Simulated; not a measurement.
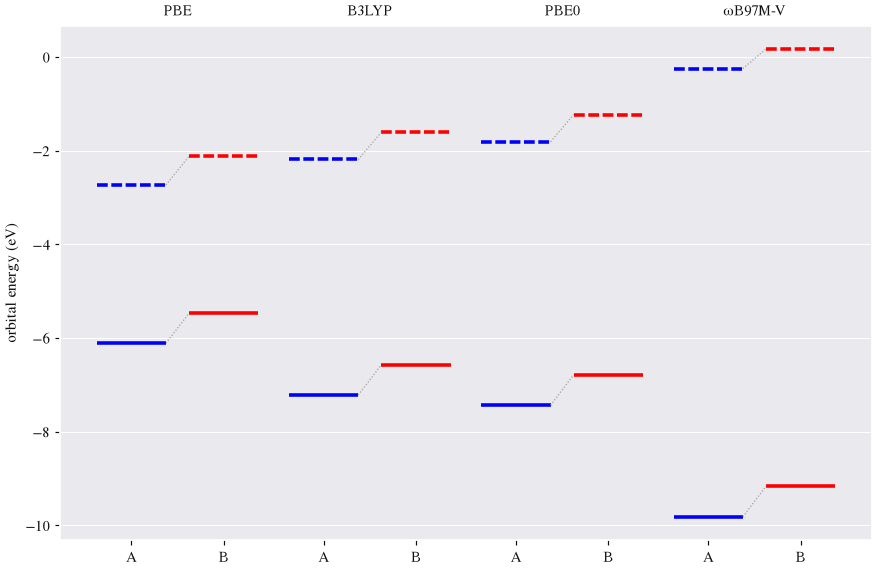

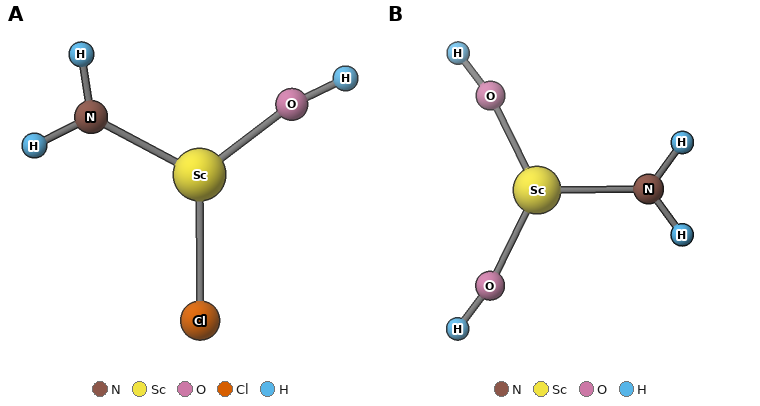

One change: A, ScNH₃OCl (SMILES [NH2][Sc]([OH])[Cl]), becomes B, ScNH₄O₂ (SMILES [NH2][Sc]([OH])[OH]). Cl on Sc is replaced by OH. HOMO (solid) and LUMO (dashed) computed in def2-TZVPP at PBE0-D4/def2-TZVP geometries, both minima by their frequencies, gas phase. Empty levels above zero depend strongly on the basis.

### What does the change do to HOMO and LUMO?

PBE: the HOMO rises by 0.64 eV, the LUMO rises by 0.61 eV, and the separation goes from 3.38 to 3.35 eV. B3LYP: the HOMO rises by 0.64 eV, the LUMO rises by 0.58 eV, and the separation goes from 5.03 to 4.97 eV. PBE0: the HOMO rises by 0.65 eV, the LUMO rises by 0.58 eV, and the separation goes from 5.63 to 5.56 eV. ωB97M-V: the HOMO rises by 0.65 eV, the LUMO rises by 0.42 eV, and the separation goes from 9.57 to 9.33 eV.

### Do the functionals agree on the effect?

They agree on the direction for both levels; the HOMO shift lies between 0.64 and 0.65 eV and the LUMO shift between 0.42 and 0.61 eV, while the separations themselves differ by up to 6.2 eV between functionals.
